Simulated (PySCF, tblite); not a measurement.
**C₆H₁₁FGeO₂: geometry, infrared bands and NMR shifts**

What infrared bands and NMR shifts should C₆H₁₁FGeO₂ (`[CH3][Ge@@H]1[C@H](CF)C[C@@H]1OC=O`) show?

Computed with tblite 0.8.0 and PySCF 2.14.0, with density-fitted response routines of our own, on a single molecule in the gas phase. Atoms count from 0, in the outputs and in this text.

## 1. The starting structure

21 atoms, charge 0, multiplicity 1; geometry from: force field or distance geometry start.

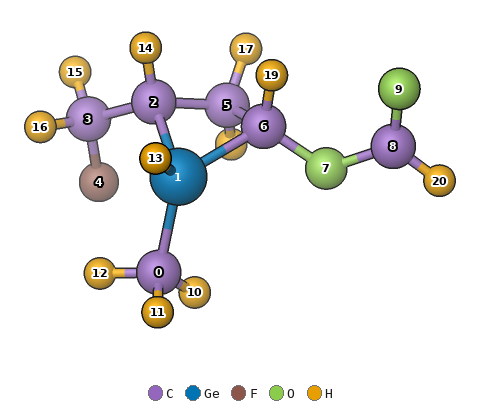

As it starts; carbon purple, germanium blue, fluorine brown, oxygen green, hydrogen amber, atoms numbered.

## 2. Geometry optimisation with GFN2-xTB

The job: settings as JSON, then the geometry in Å.

```
{"job": {"kind": "relax", "xc": "GFN2-xTB", "basis": "xTB"}, "charge": 0, "multiplicity": 1}
C     -1.668800    -1.673900    -0.280800
Ge    -0.413400    -0.809700     0.848200
C     -0.451300     1.099100     0.680300
C     -1.822100     1.696900     0.367800
F     -2.350400     1.201400    -0.808300
C      0.516000     1.119200    -0.478100
C      1.200800    -0.113800     0.063600
O      1.784900    -0.868300    -0.957200
C      3.142200    -1.193000    -0.896200
O      3.871800    -0.822900     0.060600
H     -1.449300    -1.651900    -1.356100
H     -1.832500    -2.727900     0.060600
H     -2.687900    -1.178700    -0.123900
H     -0.297700    -1.304200     2.309700
H     -0.015800     1.602400     1.573700
H     -1.775100     2.787300     0.375300
H     -2.487300     1.399900     1.232100
H      1.222500     1.989500    -0.389800
H      0.070400     1.042500    -1.475300
H      1.898500     0.192000     0.903500
H      3.535500    -1.768900    -1.710400
```

Started as:

```
> OMP_NUM_THREADS=1 python probes_run.py task.json out
```

The driver reads the jobs from task.json and runs them one after another.

What it wrote:

```text
step      E/eV     max force
  0    -902.53313    4.718
  1    -903.11207    4.887
  2    -903.29580    2.981
  3    -903.40272    1.086
  4    -903.49676    0.653
  5    -903.56061    0.875
  6    -903.59923    0.576
  7    -903.62825    0.374
  8    -903.65490    0.503
  9    -903.67408    0.463
 10    -903.68408    0.217
 11    -903.68901    0.162
 12    -903.69327    0.206
 13    -903.69783    0.229
 14    -903.70214    0.156
 15    -903.70632    0.146
 16    -903.71108    0.216
 17    -903.71716    0.293
 18    -903.72480    0.318
 19    -903.73349    0.260
 20    -903.74161    0.241
 21    -903.74750    0.189
 22    -903.75165    0.140
 23    -903.75550    0.158
 24    -903.75950    0.178
 25    -903.76301    0.156
 26    -903.76563    0.109
 27    -903.76803    0.121
 28    -903.77110    0.142
 29    -903.77472    0.187
 30    -903.77802    0.167
 31    -903.78059    0.116
 32    -903.78293    0.122
 33    -903.78573    0.170
 34    -903.78900    0.177
 35    -903.79209    0.125
 36    -903.79471    0.112
 37    -903.79683    0.126
 38    -903.79940    0.181
 39    -903.80184    0.142
 40    -903.80445    0.093
 41    -903.80531    0.073
 42    -903.80667    0.067
 43    -903.80748    0.058
 44    -903.80846    0.075
 45    -903.80927    0.068
 46    -903.81002    0.053
 47    -903.81065    0.057
 48    -903.81128    0.064
 49    -903.81195    0.072
 50    -903.81266    0.073
 51    -903.81340    0.075
 52    -903.81412    0.069
 53    -903.81481    0.071
 54    -903.81540    0.062
 55    -903.81592    0.056
 56    -903.81632    0.042
 57    -903.81666    0.037
 58    -903.81699    0.044
 59    -903.81732    0.050
 60    -903.81773    0.051
 61    -903.81823    0.053
 62    -903.81879    0.054
 63    -903.81933    0.048
 64    -903.81989    0.055
 65    -903.82051    0.054
 66    -903.82121    0.069
 67    -903.82189    0.069
 68    -903.82251    0.052
 69    -903.82307    0.053
 70    -903.82358    0.048
 71    -903.82399    0.037
 72    -903.82426    0.031
 73    -903.82447    0.032
 74    -903.82470    0.042
 75    -903.82499    0.051
 76    -903.82531    0.047
 77    -903.82560    0.049
 78    -903.82585    0.041
 79    -903.82614    0.039
 80    -903.82641    0.046
 81    -903.82674    0.046
 82    -903.82698    0.048
 83    -903.82716    0.034
 84    -903.82730    0.030
 85    -903.82744    0.027
 86    -903.82757    0.031
 87    -903.82769    0.035
 88    -903.82782    0.033
 89    -903.82794    0.027
 90    -903.82804    0.024
 91    -903.82811    0.024
 92    -903.82820    0.026
 93    -903.82830    0.025
 94    -903.82841    0.025
 95    -903.82849    0.018
 96    -903.82856    0.020
 97    -903.82863    0.023
 98    -903.82872    0.029
 99    -903.82882    0.025
100    -903.82889    0.014
101    -903.82892    0.012
102    -903.82897    0.018
103    -903.82904    0.025
104    -903.82913    0.023
105    -903.82921    0.018
106    -903.82927    0.016
107    -903.82932    0.022
108    -903.82938    0.033
109    -903.82945    0.021
110    -903.82954    0.024
111    -903.82961    0.025
112    -903.82973    0.028
113    -903.82991    0.034
114    -903.83011    0.032
115    -903.83027    0.028
116    -903.83036    0.026
117    -903.83044    0.023
118    -903.83050    0.016
119    -903.83058    0.024
120    -903.83064    0.028
121    -903.83072    0.027
122    -903.83078    0.017
123    -903.83084    0.016
124    -903.83090    0.034
125    -903.83096    0.023
126    -903.83103    0.025
127    -903.83109    0.024
128    -903.83117    0.021
129    -903.83126    0.021
130    -903.83141    0.030
131    -903.83149    0.030
132    -903.83161    0.026
133    -903.83174    0.024
134    -903.83189    0.025
135    -903.83204    0.026
136    -903.83195    0.173
137    -903.83234    0.066
138    -903.83251    0.043
139    -903.83293    0.139
140    -903.83309    0.034
141    -903.83322    0.030
142    -903.83368    0.164
143    -903.83404    0.030
144    -903.83438    0.031
145    -903.83533    0.128
146    -903.83570    0.072
147    -903.83633    0.142
148    -903.83683    0.092
149    -903.83731    0.151
150    -903.83787    0.071
151    -903.83740    0.416
152    -903.83894    0.056
153    -903.83958    0.057
154    -903.83995    0.682
155    -903.84236    0.119
156    -903.84366    0.073
157    -903.83747    1.237
158    -903.84544    0.121
159    -903.84652    0.167
160    -903.84352    1.171
161    -903.84936    0.215
162    -903.85099    0.269
163    -903.85133    1.239
164    -903.85689    0.351
165    -903.86050    0.386
166    -903.87105    1.202
167    -903.88415    0.785
168    -903.90670    1.283
169    -903.93903    0.592
170    -903.94822    1.763
171    -903.96469    0.953
172    -903.99417    1.253
173    -904.00946    0.809
174    -904.01980    1.749
175    -904.05066    0.414
176    -904.04910    1.278
177    -904.07281    0.208
178    -904.07870    0.141
179    -904.08422    0.204
180    -904.08635    0.100
181    -904.08975    0.119
182    -904.09178    0.118
183    -904.09334    0.080
184    -904.09446    0.098
185    -904.09494    0.081
186    -904.09520    0.057
187    -904.09542    0.041
188    -904.09561    0.037
189    -904.09577    0.043
190    -904.09593    0.053
191    -904.09614    0.068
192    -904.09648    0.087
193    -904.09697    0.103
194    -904.09755    0.107
195    -904.09812    0.098
196    -904.09869    0.082
197    -904.09926    0.070
198    -904.09987    0.060
199    -904.10047    0.066
200    -904.10095    0.060
201    -904.10135    0.064
202    -904.10177    0.066
203    -904.10231    0.061
204    -904.10298    0.059
205    -904.10369    0.046
206    -904.10429    0.037
207    -904.10471    0.038
208    -904.10505    0.044
209    -904.10535    0.043
210    -904.10561    0.033
211    -904.10581    0.032
212    -904.10593    0.023
213    -904.10602    0.028
214    -904.10608    0.015
215    -904.10613    0.015
216    -904.10619    0.013
217    -904.10623    0.011
218    -904.10627    0.010
219    -904.10630    0.010
```

Along the way: (not every step is listed)

```
step  energy from step 0 (eV)  largest force (eV/Å)
   0                   0.0000                4.7177
   1                  -0.5789                4.8868
   2                  -0.7627                2.9815
   3                  -0.8696                1.0861
   4                  -0.9636                0.6533
   5                  -1.0275                0.8749
   6                  -1.0661                0.5764
   7                  -1.0951                0.3742
   8                  -1.1218                0.5031
  28                  -1.2380                0.1421
  48                  -1.2781                0.0641
  68                  -1.2894                0.0525
  88                  -1.2947                0.0326
 108                  -1.2962                0.0327
 128                  -1.2980                0.0207
 148                  -1.3037                0.0920
 168                  -1.3736                1.2830
 188                  -1.5625                0.0372
 208                  -1.5719                0.0442
 214                  -1.5729                0.0149
 215                  -1.5730                0.0153
 216                  -1.5731                0.0132
 217                  -1.5731                0.0110
 218                  -1.5731                0.0103
 219                  -1.5732                0.0095
```

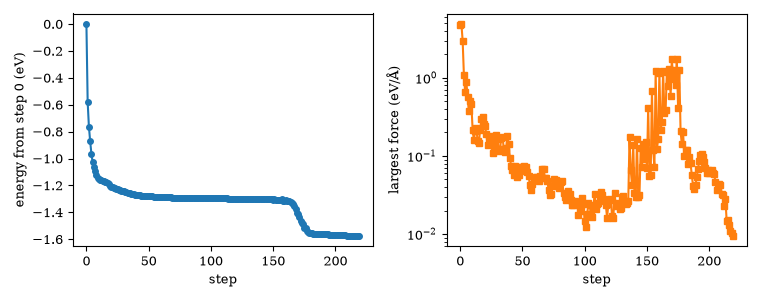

Energy and largest force along the relaxation.

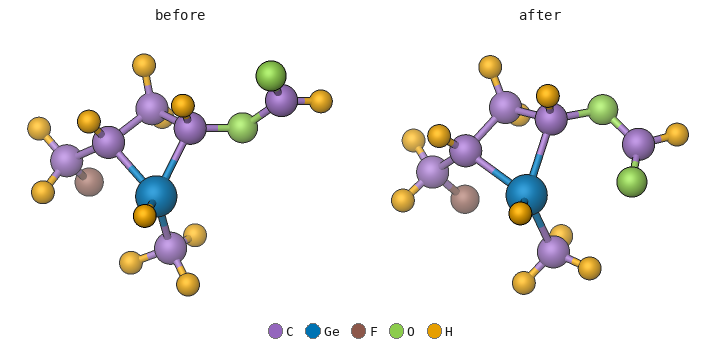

Before and after, at one scale.

Close pairs (by a distance rule), those that changed most:

```
  bond  before (Å)  after (Å)  change (Å)
Ge1–C2       1.917      2.046      +0.130
Ge1–C6       1.925      2.027      +0.102
 O7–C8       1.397      1.305      -0.092
C0–Ge1       1.897      1.978      +0.082
C0–H12       1.144      1.086      -0.058
 C8–O9       1.259      1.204      -0.055
C6–H19       1.134      1.094      -0.040
C3–H16       1.130      1.094      -0.036
```

The end geometry stands in the next job.

## 3. Infrared spectrum with GFN2-xTB

The job: settings as JSON, then the geometry in Å.

```
{"job": {"kind": "ir", "xc": "GFN2-xTB", "basis": "xTB"}, "charge": 0, "multiplicity": 1}
C     -1.174633    -1.897160    -0.243903
Ge    -0.079308    -0.706022     0.894198
C     -0.543890     1.283969     0.787285
C     -1.892576     1.714239     0.266816
F     -2.264179     0.889889    -0.777904
C      0.612603     1.498628    -0.208383
C      1.502700     0.304641     0.130686
O      2.195580    -0.257829    -0.981946
C      2.282003    -1.559794    -0.965398
O      1.846520    -2.295586    -0.117360
H     -1.214728    -1.513260    -1.258498
H     -0.745798    -2.893361    -0.251171
H     -2.188533    -1.943498     0.141471
H      0.136690    -1.264799     2.293675
H     -0.348481     1.811811     1.721222
H     -1.883147     2.735015    -0.133735
H     -2.672548     1.615829     1.027759
H      1.108212     2.466955    -0.126654
H      0.242204     1.381500    -1.227579
H      2.250722     0.564636     0.884978
H      2.821667    -1.918861    -1.856030
```

What it wrote:

```text
mode    cm-1     km/mol
  1      47.1      1.52
  2      81.0      2.01
  3      94.4      3.60
  4     112.8      6.11
  5     146.5      4.87
  6     157.6      7.24
  7     163.6      6.01
  8     182.9      5.52
  9     241.8      3.93
 10     309.6     12.43
 11     320.2     14.95
 12     416.7      3.28
 13     449.1     27.74
 14     498.2      2.74
 15     527.1      4.46
 16     546.8     37.65
 17     571.6      1.93
 18     602.8    103.57
 19     630.4    116.99
 20     782.5      7.13
 21     790.7    105.42
 22     814.5    108.24
 23     893.7     21.68
 24     900.3     17.42
 25     930.9      5.16
 26     945.7     30.39
 27     984.6     42.15
 28    1027.7     13.00
 29    1078.4      0.33
 30    1089.7      4.06
 31    1105.1     17.02
 32    1137.7     32.72
 33    1171.2     21.07
 34    1205.4    116.81
 35    1214.5     13.14
 36    1243.2      8.71
 37    1293.3      5.90
 38    1300.7      5.73
 39    1303.6      2.36
 40    1318.0      9.63
 41    1344.7     15.06
 42    1434.7      1.89
 43    1438.1      1.67
 44    1444.2      0.45
 45    1481.0      1.58
 46    1726.6    365.68
 47    1849.5    501.92
 48    2846.3     85.60
 49    2912.8     36.21
 50    2916.5     50.47
 51    2949.1     24.67
 52    2963.0     34.15
 53    2975.4     91.44
 54    2991.9     27.44
 55    3027.0      5.33
 56    3030.9     14.66
 57    3043.3     11.05
```

The strongest bands and the atoms that carry them (share of the mass-weighted mode):

```
cm⁻¹  km/mol                                  atoms
 603   103.6             H13 43 %, C2 16 %, C6 12 %
 630   117.0                      H13 37 %, C2 18 %
 791   105.4            H12 35 %, H11 19 %, C0 12 %
 814   108.2  H10 36 %, H11 28 %, C0 16 %, H13 12 %
1205   116.8   O7 31 %, C8 20 %, H19 12 %, H18 12 %
1727   365.7                       C8 61 %, O9 37 %
1850   501.9                               H13 98 %
2975    91.4                     H17 68 %, H14 22 %
```

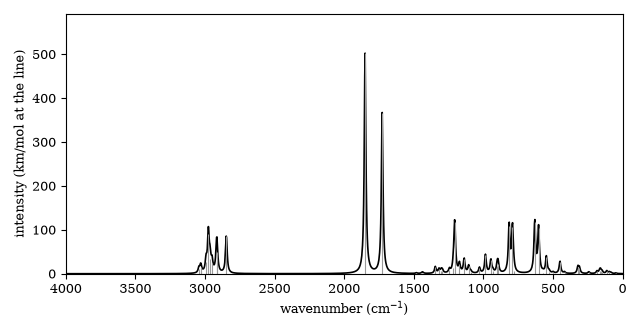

The infrared spectrum from these modes, unscaled. Lines are broadened to a width of 14 cm⁻¹ (Lorentzian).

## 4. Nuclear shieldings: PBE0/pcSseg-1

The job, as its differences from that of step 3:

```diff
@@ -1,2 +1,2 @@
-{"job": {"kind": "ir", "xc": "GFN2-xTB", "basis": "xTB"}, "charge": 0, "multiplicity": 1}
+{"job": {"kind": "nmr", "xc": "PBE0", "basis": "pcSseg-1"}, "charge": 0, "multiplicity": 1}
 C     -1.174633    -1.897160    -0.243903
```

Method: GIAO PBE0/pcSseg-1 NMR shielding, non-relativistic, gas phase.

What it wrote:

```text
coarse grid: 81352 points
cycle   1  E = -2561.2539874421  dE =  7.620e-01  |g| = 1.277e+00  |ddm| = 4.207e+00
cycle   2  E = -2560.9280572259  dE =  3.259e-01  |g| = 1.827e+00  |ddm| = 1.764e+00
cycle   3  E = -2561.4394178351  dE = -5.114e-01  |g| = 4.015e-01  |ddm| = 1.253e+00
cycle   4  E = -2561.4656987188  dE = -2.628e-02  |g| = 1.244e-01  |ddm| = 3.042e-01
cycle   5  E = -2561.4681570862  dE = -2.458e-03  |g| = 3.448e-02  |ddm| = 9.101e-02
cycle   6  E = -2561.4683450513  dE = -1.880e-04  |g| = 7.808e-03  |ddm| = 2.489e-02
cycle   7  E = -2561.4683551504  dE = -1.010e-05  |g| = 1.570e-03  |ddm| = 6.997e-03
cycle   8  E = -2561.4683556919  dE = -5.414e-07  |g| = 4.755e-04  |ddm| = 1.861e-03
final grid: 173400 points
cycle   9  E = -2561.4684555965  dE = -5.096e-08  |g| = 6.555e-04  |ddm| = 2.685e-03
cycle  10  E = -2561.4684554492  dE =  1.472e-07  |g| = 1.078e-03  |ddm| = 1.364e-03
cycle  11  E = -2561.4684556847  dE = -2.355e-07  |g| = 1.679e-04  |ddm| = 8.121e-04
cycle  12  E = -2561.4684556900  dE = -5.272e-09  |g| = 1.798e-05  |ddm| = 1.215e-04
cycle  13  E = -2561.4684556900  dE = -6.503e-11  |g| = 7.430e-06  |ddm| = 2.063e-05
converged SCF energy = -2561.4684556900

GIAO shielding tensors (ppm)
atom      isotropic    diamagn.    paramagn.     s11        s22        s33       span
  0 C      185.497     250.982     -65.485    172.194    189.041    195.256     23.063
  1 Ge    1370.003    2756.341   -1386.338   1284.953   1394.518   1430.537    145.584
  2 C      146.665     255.069    -108.404    123.715    154.030    162.249     38.534
  3 C       98.539     237.425    -138.886     60.863     87.577    147.178     86.315
  4 F      407.310     478.977     -71.667    353.302    412.887    455.742    102.440
  5 C      151.613     251.878    -100.264    124.341    156.243    174.257     49.916
  6 C      115.996     257.653    -141.657     89.302    106.410    152.277     62.975
  7 O      100.294     399.166    -298.871    -75.369    142.984    233.268    308.638
  8 C       18.766     247.655    -228.889    -77.702     56.084     77.917    155.619
  9 O      -96.382     404.465    -500.846   -395.449   -208.343    314.647    710.096
 10 H       30.781      32.037      -1.257     26.591     29.236     36.515      9.923
 11 H       31.195      29.771       1.424     25.219     29.007     39.358     14.139
 12 H       31.197      29.778       1.419     26.032     28.219     39.341     13.310
 13 H       26.094      30.478      -4.385     20.083     20.732     37.466     17.384
 14 H       29.701      33.528      -3.827     26.483     27.781     34.840      8.357
 15 H       26.823      27.620      -0.797     21.573     26.432     32.463     10.890
 16 H       26.968      28.066      -1.098     22.110     26.404     32.390     10.280
 17 H       28.975      31.581      -2.606     24.327     26.591     36.009     11.682
 18 H       29.233      33.030      -3.797     26.439     28.824     32.436      5.996
 19 H       27.597      33.871      -6.273     23.247     27.938     31.607      8.359
 20 H       23.647      25.774      -2.127     19.029     23.078     28.834      9.805
```

It took 2.1 min on 1 thread of Arm Neoverse N1, shared host; peak memory 1.1 GiB.

Shifts follow as δ = σ(reference) − σ, with reference shieldings (ppm) from runs at the same level and on the same kind of geometry: 1H TMS 31.72, 13C TMS 186.9, 19F CFCl3 170.9, 17O H2O 336.1, 73Ge GeMe4 1331. The references are single molecules in the gas phase, so shifts against H2O, NH3, PH3, H3PO4 or CFCl3 are not on the usual liquid scales and can be off by tens of ppm. Atoms listed in one row are averaged.

```
        atoms                                                  environment  σ (ppm)  δ (ppm)
           C8                                        ester carbonyl carbon     18.8    168.2
           C3                                          sp3 CH2 bonded to F     98.5     88.4
           C6                                    sp3 CH bonded to Ge and O    116.0     70.9
           C2                                          sp3 CH bonded to Ge    146.7     40.3
           C5                                            sp3 CH2 in a ring    151.6     35.3
           C0                                   methyl carbon bonded to Ge    185.5      1.4
          H20                         hydrogen on an ester carbonyl carbon    23.65     8.07
          H13  hydrogen on a germanium bonded to 3 C, in a 4-membered ring    26.09     5.62
          H15                           hydrogen on an sp3 CH2 bonded to F    26.82     4.89
          H16                           hydrogen on an sp3 CH2 bonded to F    26.97     4.75
          H19                     hydrogen on an sp3 CH bonded to Ge and O    27.60     4.12
          H17                             hydrogen on an sp3 CH2 in a ring    28.98     2.74
          H18                             hydrogen on an sp3 CH2 in a ring    29.23     2.48
          H14                           hydrogen on an sp3 CH bonded to Ge    29.70     2.02
H10, H11, H12                     hydrogen on a methyl carbon bonded to Ge    31.06     0.66
          Ge1             germanium bonded to 3 C, H, in a 4-membered ring     1370      -39
           F4                                    fluorine on an sp3 carbon    407.3   -236.4
           O9                                        ester carbonyl oxygen    -96.4    432.5
           O7                                          ester alkoxy oxygen    100.3    235.8
```

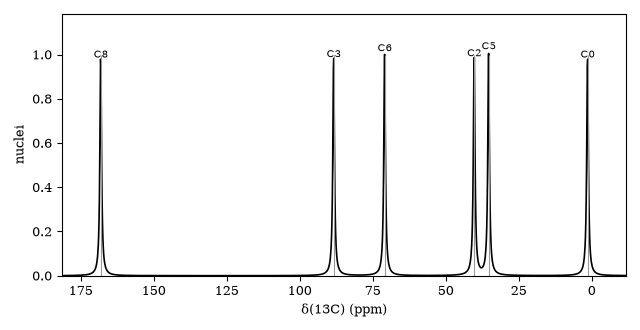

13C lines at the computed shifts, without couplings. Lines are broadened to a width of 0.67 ppm (Lorentzian).

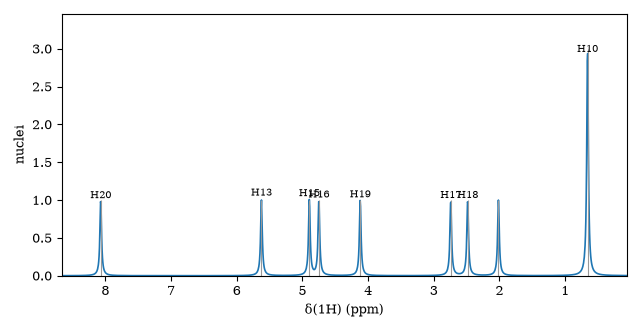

1H lines at the computed shifts, without couplings. Lines are broadened to a width of 0.03 ppm (Lorentzian).

Charges from the same density, by scheme (e):

```
atoms  Mulliken    IAO  Hirshfeld  ESP fit
   C0     -0.51  -0.66      -0.20    -0.48
  Ge1      0.60   0.75       0.36     0.55
   C2     -0.60  -0.37      -0.12    -0.29
   C3      0.26   0.04       0.02     0.16
   F4     -0.35  -0.34      -0.11    -0.26
   C5     -0.10  -0.27      -0.09    -0.14
   C6     -0.19  -0.17      -0.04     0.11
   O7     -0.40  -0.31      -0.09    -0.42
   C8      0.46   0.40       0.18     0.61
   O9     -0.44  -0.45      -0.23    -0.53
```

IAO charges:

C0 -0.66; Ge1 0.75; C2 -0.37; C3 0.04; F4 -0.34; C5 -0.27; C6 -0.17; O7 -0.31; C8 0.40; O9 -0.45; H10 0.16; H11 0.16; H12 0.16; H13 -0.09; H14 0.14; H15 0.13; H16 0.14; H17 0.14; H18 0.15; H19 0.15; H20 0.13

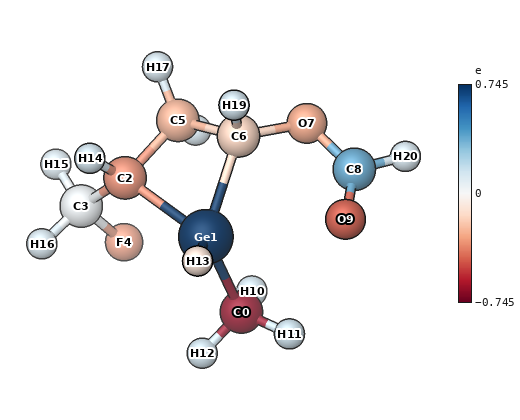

IAO charges, as colours on the atoms.

Mayer bond orders: C0–Ge1 1.03, Ge1–C2 0.84, C2–C3 1.02, C3–F4 0.87, C2–C5 0.95, C5–C6 0.99, C6–O7 0.78, O7–C8 1.19, C8–O9 1.86, C6–Ge1 0.87.

Ring of atoms Ge1, C2, C5, C6: NICS(0) -3.3, NICS(1) -2.2, NICS(1)zz 3.2 ppm (means of both faces).

The two faces differ (NICS(1)zz 5.9 and 0.6 ppm).

## 5. Results

| quantity | value |
| --- | --- |
| strongest single infrared mode (GFN2-xTB) | 1850 cm⁻¹, 502 km/mol |
| zero-point energy (GFN2-xTB) | 98.7 kcal/mol |
| 13C shifts against TMS (PBE0/pcSseg-1) | 168.2, 88.4, 70.9, 40.3, 35.3, 1.4 ppm |
| 1H shifts against TMS (PBE0/pcSseg-1, means over atoms taken as alike) | 8.07, 5.62, 4.89, 4.75, 4.12, 2.74, 2.48, 2.02, 0.66 ppm |
| 73Ge shifts against GeMe4 (PBE0/pcSseg-1) | -39 ppm |
| 19F shifts against CFCl3 (PBE0/pcSseg-1) | -236.4 ppm |
| 17O shifts against H2O (PBE0/pcSseg-1) | 432.5, 235.8 ppm |

What this shows: Over 219 steps the energy fell by 1.573 eV; of the close pairs, Ge1–C2 changed most, 1.917 to 2.046 Å. No mode is imaginary among the 57: a minimum at this level. The strongest single mode, at 1850 cm⁻¹, moves mainly H13. GFN2-xTB is a fitted tight-binding method: band positions and strengths are rough. Its intensities can rank the bands wrongly. The most deshielded carbon is C8 (ester carbonyl carbon), at 168.2 ppm: it is a carbonyl in resonance with an O or N lone pair, the region of acids, esters and amides. At PBE0/pcSseg-1: Shielding is most anisotropic at O9 (span 710 ppm, paramagnetic term -501 ppm). Spin-orbit coupling is left out, which matters for shieldings and couplings at and beside the heavy atoms.
